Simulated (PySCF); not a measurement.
## Electronic structure of C₂H₃F₃O···C₆H₆ in real space

```xyz
21

O     1.2124   -0.3547    0.2042
C     0.1183    0.4912    0.3485
C    -1.1874   -0.1762   -0.1002
F    -1.2757   -0.3294   -1.4241
F    -1.3292   -1.3973    0.4389
F    -2.2561    0.5405    0.2814
H     1.1481   -1.0860    0.8360
H    -0.0247    0.8220    1.3867
H     0.2923    1.3593   -0.2923
C     1.5668   -1.0482    3.2996
C     1.2904    0.2292    3.7602
C    -0.0139    0.5898    4.0587
C    -1.0415   -0.3270    3.9020
C    -0.7652   -1.6048    3.4450
C     0.5379   -1.9643    3.1407
H     2.5842   -1.3306    3.0710
H     2.0914    0.9423    3.8884
H    -0.2283    1.5859    4.4177
H    -2.0580   -0.0463    4.1352
H    -1.5648   -2.3193    3.3234
H     0.7523   -2.9626    2.7872
```

Geometry: GFN2-xTB.

All numbers below come from PySCF 2.14.0, PBE0-D3(BJ)/def2-SVP, SCF density, gas phase.

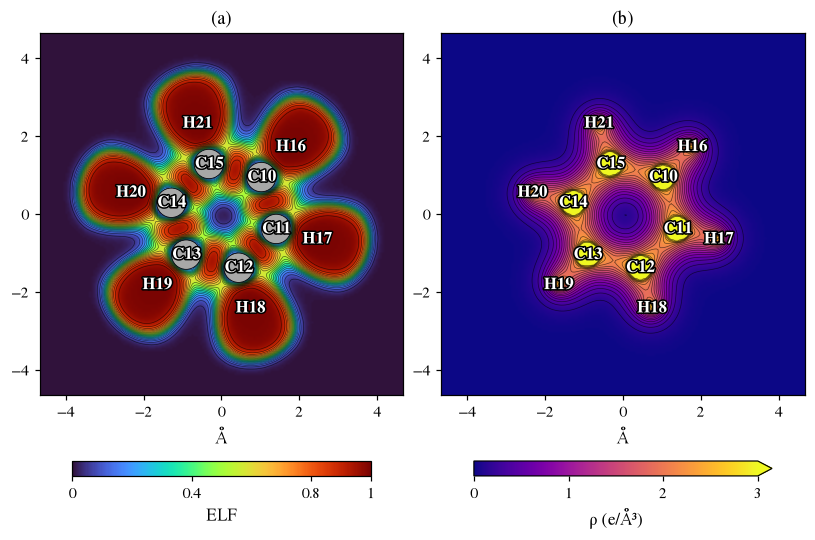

Figure 1. (a) ELF; (b) total electron density on the plane of atoms C13, C14 and C15. Grey discs cover the atomic cores in the ELF map.

What does the map show?

The section cuts through C and H sites. C–C (1.38 Å): ρ at the midpoint is about 2.1 e/Å³; the ELF peaks at about 0.95 between the atoms (localised, covalent bonding). C–H (1.08 Å): ρ at the midpoint is about 2 e/Å³; the ELF climbs to about 1 towards the hydrogen, as it does in any bond to H (an ordinary covalent bond to hydrogen).

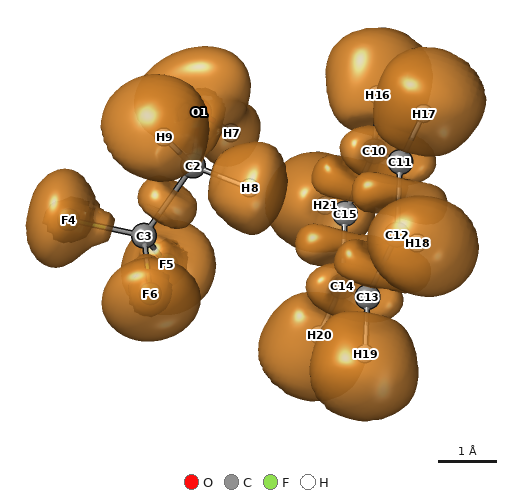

Figure 2. Isosurface of the electron localisation function at 0.75 (orange), seen at a tilt. Core shells and regions of very low density are left out.

Where are the electrons localised?

The surface consists of seven regions between bonded C–C atoms (shared pairs), eight regions around hydrogen nuclei, three regions on F in which the atom's valence shell and bonds are merged and one joined region spread over several atoms (H, O), in which their bonds and any lone pairs are merged. Along the contacts the grid gives the following. C10···H7 (2.50 Å): the ELF dips to about 0.05 between them. C–F (1.34 Å): the ELF peaks at about 0.85 between the atoms; a polar covalent bond.

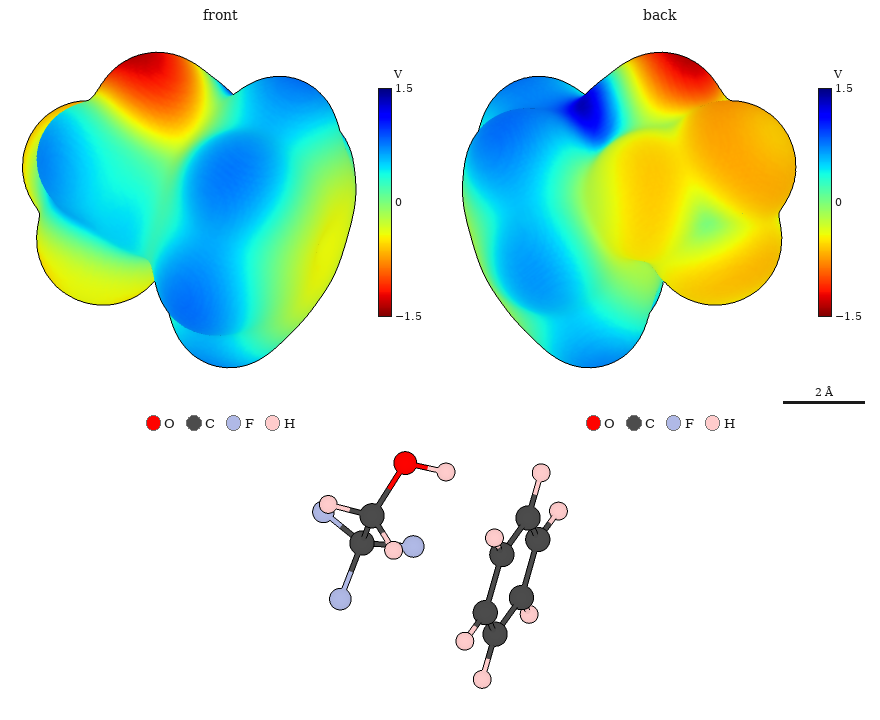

Figure 3. The electrostatic potential painted on the density surface at 0.001 e/bohr³, seen from the front and from behind; the colour scale runs from red (negative) to blue (positive). The bare structure is drawn below in the same view.

Which sites attract a positive test charge, and which a negative one?

A positive charge is drawn to the negative regions and a negative charge to the positive ones. The most negative region (about −1.3 V, or −30 kcal/mol for a unit charge) lies over O1, the most positive (about +1.2 V, or +28 kcal/mol for a unit charge) over H7. O1 is a likely acceptor of a hydrogen bond.

Timing: the PySCF run behind this (21 atoms in its input) took 83 s on one thread of Arm Neoverse V1, with a peak memory of 0.6 GiB. The host was shared with other jobs.
